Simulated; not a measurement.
## How Cu(100) screens a field

Where does the screening charge of Cu(100) sit?

Calculated with an electronic-structure code; plane-wave DFT, PBE, built-in PAW.

## Step 1: Set-up

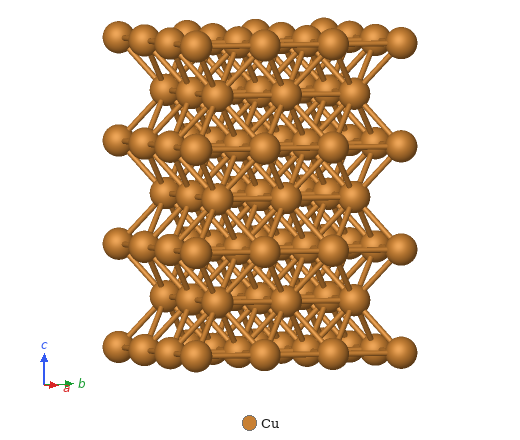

The starting structure, seen from the side, with the c axis up (copper orange). 3×3×1 cells are drawn. Some periodic images of atoms are drawn too.

The cell holds 7 atoms: 7 Cu. Its edges and angles: a = 2.553 Å, b = 2.553 Å, c = 28.830 Å, α = 90.0°, β = 90.0°, γ = 90.0°. Vacuum lies along c.

## Step 2: Single point, field 0

A sawtooth potential applies the field, turning back in the middle of the vacuum. With the dipole correction the typed value is the field outside the slab. The induced dipole is small, so the SCF threshold is tight.

File input.yaml:

```yaml
crystal:
  lattice:
    - [2.5526554801, 0.0, 0.0]
    - [0.0, 2.5526554801, 0.0]
    - [0.0, 0.0, 28.83]
  atoms:
    - { symbol: Cu, position: [0.0, 0.0, 0.3121748179] }
    - { symbol: Cu, position: [0.5, 0.5, 0.3747832119] }
    - { symbol: Cu, position: [0.0, 0.0, 0.437391606] }
    - { symbol: Cu, position: [0.5, 0.5, 0.5] }
    - { symbol: Cu, position: [0.0, 0.0, 0.562608394] }
    - { symbol: Cu, position: [0.5, 0.5, 0.6252167881] }
    - { symbol: Cu, position: [0.0, 0.0, 0.6878251821] }
kpoints:
  mp_grid: { grid: [20, 20, 1] }
hamiltonian:
  xc: pbe
scf:
  occupations: { method: fermi_dirac, width: 0.1 }
  convergence: { dr2_threshold: 1.0e-10 }
efield:
  axis: 3
  dipole_correction: true
  ramp_position: 0.97
  ramp_width: 0.06
  amplitude: 0
output:
  forces: true
  write_potential: true
  write_density: true
  volumetric_format: npy
```

Command:

```sh
$ dft run input.yaml --threads 4 --pin off --max-ram 6144MiB --backend cpu --events-out ev --progress --plain --runs-dir out
```

Numbers of over 12 decimals in the logs are rounded to 6 here.

What it wrote:

```text
Engine: dft, aarch64-unknown-linux-gnu
Pseudopotentials: kind: paw
Pseudopotential: Cu, paw, valence charge 19, recommended cutoff 420 eV (normal), Cu.paw
Functional definition: PBE
  parameter kappa = 0.804
  parameter beta = 0.066725
  exchange = pbe_x(kappa = kappa, mu = beta*pi^2/3)
  correlation = pbe_c(beta = beta)
Crystal: 7 atoms, lattice volume = 187.858 Å³
Basis set: ecut = 420 eV, 3701 PW (Γ), exchange–correlation on 36×36×400 points (8 copies of the dense FFT grid, shifted against one another)
Bands: 80, of which v1, the nominal top of the filled ones, is band 67 counted from 1 (66 counted from 0)
Symmetry: 8 space group operations
k-points: 66 of 400
Non-local potential: Cu, projectors of the file, l = 0: 3, l = 1: 2, l = 2: 3, l = 3: 1
PAW form: soft (Blöchl's): semilocal exchange-correlation on the pseudo side does not see the compensation charge
PAW one-centre angular grid: Cu, 590 points (default); XC on 64 Gauss nodes
Initial density: superposition of atomic densities (neutral atoms: chi_scale 0, normalization atom), corrected by the library's trained network
Initial wavefunctions: pseudopotential atomic-orbital guess
Functional: x = pbe(κ = 0.804, μ = 0.219515), c = pbe(β = 0.066725)
SCF iter   1: F=—  HF=-46375.036646 eV  |F-HF|=—  |Δ(HF+E_count)|=         —  Δρ=2.04e-3  dr2=5.84e-2  ethr=1.77e-3  p=0.000 e·Å  D=1.54e-14 V/Å  ΔV_dip=-0.00 eV  dr2_dipole=8.63e-10  V_vac-E_F(+/−)=4.42/4.42 eV  ⟨swp⟩=7.7  Hψ=22041  notcnv=0  defer=104
efield: sawtooth ramp at fractional position 0.9700 (set: `efield.ramp_position`, or a place that a band, a saddle search or an elastic batch's reference lends), width 0.0600; the density the first Hamiltonian is built on has a dipole p = 0.000 e·Å; the dipole correction subtracts the counter field D = 1.54e-14 V/Å, which shifts the + side's vacuum level by -0.00 eV against the − side's; the planar-averaged density in the ramp window peaks in size at 4.0e-5 e/Å³
preconditioner: auto → LDOS  [metal: Δε(μ)=0.047 eV  Ē_g=8.596 eV  σ=0.100 eV  W_gap=0.12  n_scr=50 (ndim 8)  ℏωp=23.8 eV  f_vac=0.528  D(μ)=2.32/eV (n_scr^D=12)  β→1.0]
SCF iter   2: F=—  HF=-46375.039759 eV  |F-HF|=—  |Δ(HF+E_count)|=   3.11e-3  Δρ=2.33e-3  dr2=7.72e-3  ethr=4.39e-5  p=-0.000 e·Å  D=-4.06e-6 V/Å  ΔV_dip=0.00 eV  dr2_dipole=2.50e-9  V_vac-E_F(+/−)=4.56/4.56 eV  ⟨swp⟩=2.5  Hψ=9254  notcnv=0  defer=222
SCF iter   3: F=—  HF=-46375.039411 eV  |F-HF|=—  |Δ(HF+E_count)|=   3.47e-4  Δρ=1.52e-3  dr2=2.32e-3  ethr=5.81e-6  p=-0.000 e·Å  D=-1.44e-6 V/Å  ΔV_dip=0.00 eV  dr2_dipole=5.53e-9  V_vac-E_F(+/−)=4.54/4.54 eV  ⟨swp⟩=2.0  Hψ=9006  notcnv=0  defer=222
SCF iter   4: F=—  HF=-46375.038936 eV  |F-HF|=—  |Δ(HF+E_count)|=   4.75e-4  Δρ=4.00e-4  dr2=3.40e-4  ethr=1.75e-6  p=-0.000 e·Å  D=-7.31e-7 V/Å  ΔV_dip=0.00 eV  dr2_dipole=1.28e-10  V_vac-E_F(+/−)=4.54/4.54 eV  ⟨swp⟩=2.6  Hψ=8839  notcnv=0  defer=222
SCF iter   5: F=—  HF=-46375.038939 eV  |F-HF|=—  |Δ(HF+E_count)|=   2.40e-6  Δρ=1.31e-4  dr2=3.57e-5  ethr=2.55e-7  p=0.000 e·Å  D=5.74e-8 V/Å  ΔV_dip=-0.00 eV  dr2_dipole=1.72e-10  V_vac-E_F(+/−)=4.55/4.55 eV  ⟨swp⟩=2.2  Hψ=7178  notcnv=0  defer=222
SCF iter   6: F=—  HF=-46375.038949 eV  |F-HF|=—  |Δ(HF+E_count)|=   1.02e-5  Δρ=3.32e-5  dr2=1.90e-6  ethr=2.68e-8  p=-0.000 e·Å  D=-7.76e-8 V/Å  ΔV_dip=0.00 eV  dr2_dipole=7.90e-11  V_vac-E_F(+/−)=4.55/4.55 eV  ⟨swp⟩=2.0  Hψ=7398  notcnv=0  defer=222
SCF iter   7: F=—  HF=-46375.038936 eV  |F-HF|=—  |Δ(HF+E_count)|=   1.25e-5  Δρ=2.39e-5  dr2=6.52e-7  ethr=1.43e-9  p=0.000 e·Å  D=7.94e-8 V/Å  ΔV_dip=-0.00 eV  dr2_dipole=1.68e-11  V_vac-E_F(+/−)=4.55/4.55 eV  ⟨swp⟩=2.8  Hψ=8562  notcnv=0  defer=221
SCF iter   8: F=—  HF=-46375.038937 eV  |F-HF|=—  |Δ(HF+E_count)|=   7.33e-7  Δρ=1.35e-5  dr2=2.94e-7  ethr=4.90e-10  p=-0.000 e·Å  D=-6.67e-9 V/Å  ΔV_dip=0.00 eV  dr2_dipole=3.01e-12  V_vac-E_F(+/−)=4.55/4.55 eV  ⟨swp⟩=2.0  Hψ=7572  notcnv=0  defer=221
SCF iter   9: F=—  HF=-46375.038937 eV  |F-HF|=—  |Δ(HF+E_count)|=   2.46e-7  Δρ=2.89e-6  dr2=2.11e-8  ethr=2.21e-10  p=-0.000 e·Å  D=-5.42e-9 V/Å  ΔV_dip=0.00 eV  dr2_dipole=1.71e-13  V_vac-E_F(+/−)=4.55/4.55 eV  ⟨swp⟩=2.0  Hψ=6977  notcnv=0  defer=220
SCF iter  10: F=—  HF=-46375.038937 eV  |F-HF|=—  |Δ(HF+E_count)|=   2.33e-8  Δρ=1.92e-6  dr2=7.44e-9  ethr=1.59e-11  p=0.000 e·Å  D=1.01e-8 V/Å  ΔV_dip=-0.00 eV  dr2_dipole=6.20e-14  V_vac-E_F(+/−)=4.55/4.55 eV  ⟨swp⟩=2.0  Hψ=7515  notcnv=0  defer=220
SCF iter  11: F=—  HF=-46375.038937 eV  |F-HF|=—  |Δ(HF+E_count)|=   2.04e-8  Δρ=1.14e-6  dr2=1.78e-9  ethr=5.59e-12  p=-0.000 e·Å  D=-6.17e-9 V/Å  ΔV_dip=0.00 eV  dr2_dipole=1.15e-13  V_vac-E_F(+/−)=4.55/4.55 eV  ⟨swp⟩=2.0  Hψ=7407  notcnv=0  defer=220
SCF iter  12: F=—  HF=-46375.038937 eV  |F-HF|=—  |Δ(HF+E_count)|=   1.94e-8  Δρ=3.58e-7  dr2=1.78e-10  ethr=1.34e-12  p=-0.000 e·Å  D=-4.39e-10 V/Å  ΔV_dip=0.00 eV  dr2_dipole=5.53e-15  V_vac-E_F(+/−)=4.55/4.55 eV  ⟨swp⟩=2.3  Hψ=7330  notcnv=0  defer=220
SCF iter  13: F=-46375.038937 eV  HF=-46375.038937 eV  |F-HF|=4.73e-10  |Δ(HF+E_count)|=   3.27e-9  Δρ=1.77e-7  dr2=4.50e-11  ethr=1.00e-12  p=-0.000 e·Å  D=-1.79e-9 V/Å  ΔV_dip=0.00 eV  dr2_dipole=2.16e-17  V_vac-E_F(+/−)=4.55/4.55 eV  ⟨swp⟩=15.6  Hψ=34338  notcnv=0
SCF 1 converged in 13 iterations: F = -46375.038937 eV  dr2 = 4.50e-11
  greatest PAW one-centre occupation: 1.000 electrons in one spin orbital (limit 2), on the Cu atom at site 0 (counted from 0), in its partial waves of l = 0
WARN: The output density's exchange-correlation potential varies sharply where the density is thin. Do not read a vacuum level from v_tot or v_xc, or from such a field of the output density. On a cell that repeats whose density bears no net charge and no dipole along the vacuum's axis use v_es (v_loc + v_h of the components); under efield.dipole_correction with no amplitude use v_es + v_field, which holds any externa [...]
SCF converged after 13 iterations
Free energy (F): -46375.038937 eV
Harris-Foulkes:  -46375.038937 eV  (|F-HF|=4.73e-10)
Internal energy: -46374.964306 eV  (E = F + TS)
E sigma→0 (E₀):  -46375.001622 eV
Entropy (-TS):   -0.074631 eV (-10.662 meV/atom)
Fermi energy:    4.869567 eV
Dipole field:    D = 0.000000 V/Å  (p = 0.000000 e·Å, saw-weighted, corrected)
Work function:   Φ+ = 4.5538 eV   Φ− = 4.5538 eV
Levels:          The Fermi level and band energies are counted from a zero that moves with the ramp; work functions are not
--- Per-component energies (eV) ---
  E_band       = -4082.327895
  E_kinetic    = 2098.354975
  E_local      = -405226.963148  (includes V_loc(G=0)·N_el)
  E_nonlocal   = 2736.162045
  E_hartree    = 200145.389200
  E_xc         = -623.972354
  E_vxc        = -804.942820  (∫ρ·V_xc dr)
  E_paw        = -11647.057198  (= ΣΔE_a)
  E_vpaw       = -3175.720803  (= ΣTr[D̂ρ^β])
  E_aug_tail   = 0.001937  (compensation charges beyond the density's cutoff)
  E_efield     = 0.000000  (sawtooth field / dipole correction)
  E_vefield    = 0.000000  (∫n·V_field dr)
  E_ewald      = 166143.120236
  E_smearing   = -0.074631  (= −TS)
  E_closure    = 0.000000  (closes the sum)
  Σ components = -46375.038937   (vs F -46375.038937, Δ=0.00e0)
--- Forces (eV/Å), atoms counted from 1 ---
  atom   1  Cu     0.00000000     0.00000000     0.11157921
  atom   2  Cu    -0.00000000    -0.00000000    -0.22785428
  atom   3  Cu     0.00000000     0.00000000     0.00721219
  atom   4  Cu    -0.00000000     0.00000000    -0.00000000
  atom   5  Cu    -0.00000000     0.00000000    -0.00721220
  atom   6  Cu     0.00000000     0.00000000     0.22785427
  atom   7  Cu    -0.00000000     0.00000000    -0.11157914
  max |Σ_I F_I| component: 4.76e-8 eV/Å
--- Band table (eV; the first three rows and the last of 66) ---
  k-point 0: bands = [... 63 lower, 3.3424, 3.4222, 3.4222, 3.4304, 3.4313, 3.7473, 5.2048, 6.0865, ... 9 higher]
  k-point 1: bands = [... 63 lower, 3.3334, 3.3541, 3.3907, 3.4215, 3.4441, 3.9213, 5.3293, 6.2292, ... 9 higher]
  k-point 2: bands = [... 63 lower, 3.2841, 3.3450, 3.3494, 3.4118, 3.4432, 4.2645, 5.6558, 6.6119, ... 9 higher]
  k-point 65: bands = [... 63 lower, 6.7547, 6.7547, 7.8545, 7.8545, 9.2999, 9.2999, 10.9705, 10.9705, ... 9 higher]
```

Wall time 51 s (4 threads of Arm Neoverse V1, shared host); peak memory 0.98 GiB; 3.4 min of CPU time.

Numbers from this step:

```
energy at zero smearing   : -46375.0016 eV
work function, upper face : 4.554 eV
dipole along the normal   : 4.83e-9 e·Å
```

Running mean over 1.805 Å of the planar mean; the ramp of the sawtooth is left out. Electron's electrostatic potential energy less the Fermi level against z:

```csv
z (Å),electron's electrostatic potential energy less the Fermi level (eV)
5.0,4.55
7.5,2.71
10.0,-8.73
12.5,-8.83
15.0,-8.84
17.5,-8.85
20.0,-7.92
22.5,4.47
25.0,4.55
```

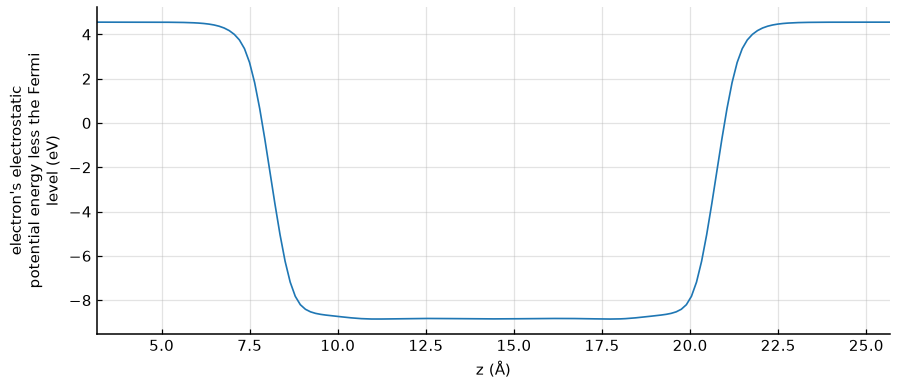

Electron's electrostatic potential energy less the Fermi level, plotted against z.

Force by atom:

| atom | x (eV/Å) | y (eV/Å) | z (eV/Å) | size |
| --- | --- | --- | --- | --- |
| Cu1 | 0.000 | 0.000 | 0.112 | 0.112 |
| Cu2 | 0.000 | 0.000 | -0.228 | 0.228 |
| Cu3 | 0.000 | 0.000 | 0.007 | 0.007 |
| Cu4 | 0.000 | 0.000 | 0.000 | 0.000 |
| Cu5 | 0.000 | 0.000 | -0.007 | 0.007 |
| Cu6 | 0.000 | 0.000 | 0.228 | 0.228 |
| Cu7 | 0.000 | 0.000 | -0.112 | 0.112 |

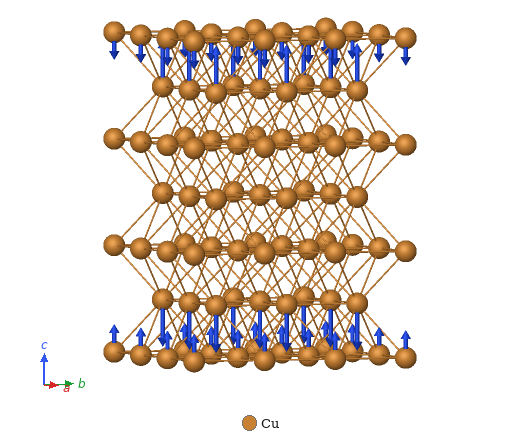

Force as arrows, the longest 0.228 eV/Å. 3×3×1 cells are drawn. Some periodic images of atoms are drawn too.

The work function of the upper face is 4.55 eV.

## Step 3: Atoms held, field 0.05 V/Å

input.yaml, as its differences from that of step 2:

```diff
@@ -25,3 +25,3 @@
   ramp_width: 0.06
-  amplitude: 0
+  amplitude: 0.05
 output:
```

What it wrote:

```text
[...]
Crystal: 7 atoms, lattice volume = 187.858 Å³
Basis set: ecut = 420 eV, 3701 PW (Γ), exchange–correlation on 36×36×400 points (8 copies of the dense FFT grid, shifted against one another)
Bands: 80, of which v1, the nominal top of the filled ones, is band 67 counted from 1 (66 counted from 0)
Symmetry: 8 space group operations
k-points: 66 of 400
[...]
k-point 0: bands = [... 63 lower, 3.3423, 3.4220, 3.4220, 3.4298, 3.4316, 3.7471, 5.2046, 6.0864, ... 9 higher]
  k-point 1: bands = [... 63 lower, 3.3332, 3.3539, 3.3905, 3.4214, 3.4440, 3.9211, 5.3291, 6.2290, ... 9 higher]
  k-point 2: bands = [... 63 lower, 3.2839, 3.3447, 3.3494, 3.4117, 3.4430, 4.2644, 5.6556, 6.6118, ... 9 higher]
  k-point 65: bands = [... 63 lower, 6.7546, 6.7546, 7.8543, 7.8543, 9.2998, 9.2998, 10.9704, 10.9704, ... 9 higher]
[key lines of the parts left out:]
SCF converged after 17 iterations
Free energy (F): -46375.039564 eV
Fermi energy:    4.869415 eV
Dipole field:    D = 0.024133 V/Å  (p = 0.025054 e·Å, saw-weighted, corrected)
```

Run time: 70 s. Hardware: 4 threads; peak memory 0.99 GiB.

The dipole is 0.0251 e·Å.

## Step 4: Single point, field -0.05 V/Å

input.yaml, as its differences from that of step 3:

```diff
@@ -25,3 +25,3 @@
   ramp_width: 0.06
-  amplitude: 0.05
+  amplitude: -0.05
 output:
```

What it wrote:

```text
[...]
Crystal: 7 atoms, lattice volume = 187.858 Å³
Basis set: ecut = 420 eV, 3701 PW (Γ), exchange–correlation on 36×36×400 points (8 copies of the dense FFT grid, shifted against one another)
Bands: 80, of which v1, the nominal top of the filled ones, is band 67 counted from 1 (66 counted from 0)
Symmetry: 8 space group operations
k-points: 66 of 400
[...]
k-point 0: bands = [... 63 lower, 3.3423, 3.4220, 3.4220, 3.4298, 3.4316, 3.7471, 5.2046, 6.0864, ... 9 higher]
  k-point 1: bands = [... 63 lower, 3.3332, 3.3539, 3.3905, 3.4214, 3.4440, 3.9211, 5.3291, 6.2290, ... 9 higher]
  k-point 2: bands = [... 63 lower, 3.2839, 3.3447, 3.3494, 3.4117, 3.4430, 4.2644, 5.6556, 6.6118, ... 9 higher]
  k-point 65: bands = [... 63 lower, 6.7546, 6.7546, 7.8543, 7.8543, 9.2998, 9.2998, 10.9704, 10.9704, ... 9 higher]
[key lines of the parts left out:]
SCF converged after 17 iterations
Free energy (F): -46375.039564 eV
Fermi energy:    4.869415 eV
Dipole field:    D = -0.024133 V/Å  (p = -0.025054 e·Å, saw-weighted, corrected)
```

It took 70 s on 4 threads; peak memory 0.96 GiB.

The dipole is -0.0251 e·Å.

## Step 5: Atoms held, field 0.1 V/Å

input.yaml, as its differences from that of step 4:

```diff
@@ -25,3 +25,3 @@
   ramp_width: 0.06
-  amplitude: -0.05
+  amplitude: 0.1
 output:
```

What it wrote:

```text
[...]
Crystal: 7 atoms, lattice volume = 187.858 Å³
Basis set: ecut = 420 eV, 3701 PW (Γ), exchange–correlation on 36×36×400 points (8 copies of the dense FFT grid, shifted against one another)
Bands: 80, of which v1, the nominal top of the filled ones, is band 67 counted from 1 (66 counted from 0)
Symmetry: 8 space group operations
k-points: 66 of 400
[...]
k-point 0: bands = [... 63 lower, 3.3418, 3.4216, 3.4216, 3.4287, 3.4319, 3.7466, 5.2038, 6.0861, ... 9 higher]
  k-point 1: bands = [... 63 lower, 3.3329, 3.3535, 3.3901, 3.4209, 3.4436, 3.9206, 5.3283, 6.2287, ... 9 higher]
  k-point 2: bands = [... 63 lower, 3.2835, 3.3439, 3.3493, 3.4112, 3.4426, 4.2639, 5.6548, 6.6113, ... 9 higher]
  k-point 65: bands = [... 63 lower, 6.7541, 6.7541, 7.8539, 7.8539, 9.2993, 9.2993, 10.9699, 10.9699, ... 9 higher]
[key lines of the parts left out:]
SCF converged after 18 iterations
Free energy (F): -46375.041443 eV
Fermi energy:    4.868972 eV
Dipole field:    D = 0.048265 V/Å  (p = 0.050107 e·Å, saw-weighted, corrected)
```

Elapsed: 71 s, on 4 threads; peak memory 0.96 GiB.

The dipole is 0.0501 e·Å.

## Step 6: Single point, field -0.1 V/Å

input.yaml, as its differences from that of step 5:

```diff
@@ -25,3 +25,3 @@
   ramp_width: 0.06
-  amplitude: 0.1
+  amplitude: -0.1
 output:
```

What it wrote:

```text
[...]
Crystal: 7 atoms, lattice volume = 187.858 Å³
Basis set: ecut = 420 eV, 3701 PW (Γ), exchange–correlation on 36×36×400 points (8 copies of the dense FFT grid, shifted against one another)
Bands: 80, of which v1, the nominal top of the filled ones, is band 67 counted from 1 (66 counted from 0)
Symmetry: 8 space group operations
k-points: 66 of 400
[...]
k-point 0: bands = [... 63 lower, 3.3418, 3.4216, 3.4216, 3.4287, 3.4319, 3.7466, 5.2038, 6.0861, ... 9 higher]
  k-point 1: bands = [... 63 lower, 3.3329, 3.3535, 3.3901, 3.4209, 3.4436, 3.9206, 5.3283, 6.2287, ... 9 higher]
  k-point 2: bands = [... 63 lower, 3.2835, 3.3439, 3.3493, 3.4112, 3.4426, 4.2639, 5.6548, 6.6113, ... 9 higher]
  k-point 65: bands = [... 63 lower, 6.7541, 6.7541, 7.8539, 7.8539, 9.2993, 9.2993, 10.9699, 10.9699, ... 9 higher]
[key lines of the parts left out:]
SCF converged after 18 iterations
Free energy (F): -46375.041443 eV
Fermi energy:    4.868972 eV
Dipole field:    D = -0.048264 V/Å  (p = -0.050107 e·Å, saw-weighted, corrected)
```

It took 71 s on 4 threads; peak memory 0.97 GiB.

The dipole is -0.0501 e·Å.

## Step 7: Atoms held, field 0.2 V/Å

input.yaml, as its differences from that of step 6:

```diff
@@ -25,3 +25,3 @@
   ramp_width: 0.06
-  amplitude: -0.1
+  amplitude: 0.2
 output:
```

What it wrote:

```text
[...]
Crystal: 7 atoms, lattice volume = 187.858 Å³
Basis set: ecut = 420 eV, 3701 PW (Γ), exchange–correlation on 36×36×400 points (8 copies of the dense FFT grid, shifted against one another)
Bands: 80, of which v1, the nominal top of the filled ones, is band 67 counted from 1 (66 counted from 0)
Symmetry: 8 space group operations
k-points: 66 of 400
[...]
k-point 0: bands = [... 63 lower, 3.3401, 3.4199, 3.4199, 3.4254, 3.4317, 3.7446, 5.2006, 6.0848, ... 9 higher]
  k-point 1: bands = [... 63 lower, 3.3313, 3.3516, 3.3884, 3.4190, 3.4421, 3.9186, 5.3252, 6.2272, ... 9 higher]
  k-point 2: bands = [... 63 lower, 3.2819, 3.3411, 3.3487, 3.4093, 3.4410, 4.2619, 5.6518, 6.6095, ... 9 higher]
  k-point 65: bands = [... 63 lower, 6.7523, 6.7523, 7.8522, 7.8522, 9.2976, 9.2976, 10.9682, 10.9682, ... 9 higher]
[key lines of the parts left out:]
SCF converged after 18 iterations
Free energy (F): -46375.048959 eV
Fermi energy:    4.867192 eV
Dipole field:    D = 0.096542 V/Å  (p = 0.100227 e·Å, saw-weighted, corrected)
```

Wall time 72 s (4 threads); peak memory 0.96 GiB; 4.8 min of CPU time.

The dipole is 0.100 e·Å.

## Step 8: Single point, field -0.2 V/Å

input.yaml, as its differences from that of step 7:

```diff
@@ -25,3 +25,3 @@
   ramp_width: 0.06
-  amplitude: 0.2
+  amplitude: -0.2
 output:
```

What it wrote:

```text
[...]
Crystal: 7 atoms, lattice volume = 187.858 Å³
Basis set: ecut = 420 eV, 3701 PW (Γ), exchange–correlation on 36×36×400 points (8 copies of the dense FFT grid, shifted against one another)
Bands: 80, of which v1, the nominal top of the filled ones, is band 67 counted from 1 (66 counted from 0)
Symmetry: 8 space group operations
k-points: 66 of 400
[...]
k-point 0: bands = [... 63 lower, 3.3401, 3.4199, 3.4199, 3.4254, 3.4317, 3.7446, 5.2006, 6.0848, ... 9 higher]
  k-point 1: bands = [... 63 lower, 3.3313, 3.3516, 3.3884, 3.4190, 3.4421, 3.9186, 5.3252, 6.2272, ... 9 higher]
  k-point 2: bands = [... 63 lower, 3.2819, 3.3411, 3.3487, 3.4093, 3.4410, 4.2619, 5.6518, 6.6095, ... 9 higher]
  k-point 65: bands = [... 63 lower, 6.7523, 6.7523, 7.8522, 7.8522, 9.2976, 9.2976, 10.9682, 10.9682, ... 9 higher]
[key lines of the parts left out:]
SCF converged after 18 iterations
Free energy (F): -46375.048959 eV
Fermi energy:    4.867192 eV
Dipole field:    D = -0.096542 V/Å  (p = -0.100226 e·Å, saw-weighted, corrected)
```

The job ended after 72 s (4 threads; peak memory 0.97 GiB).

The dipole is -0.100 e·Å.

[end of part 1 of 2]

[Logs are printed without paths, hosts, clocks, repeated set-up lines and the standing remarks that a program may print on its own settings, such as how far it seeks lower states.]

[Hosts, paths, dates, database ids (printed as entryN), source tags and the programs' standing remarks are cut or masked in the printed files.]

[Maps of the electrostatic potential energy from the program leave out the sawtooth potential of an applied field or a dipole correction, so their vacuum need not be flat; planar profiles and work functions include it.]
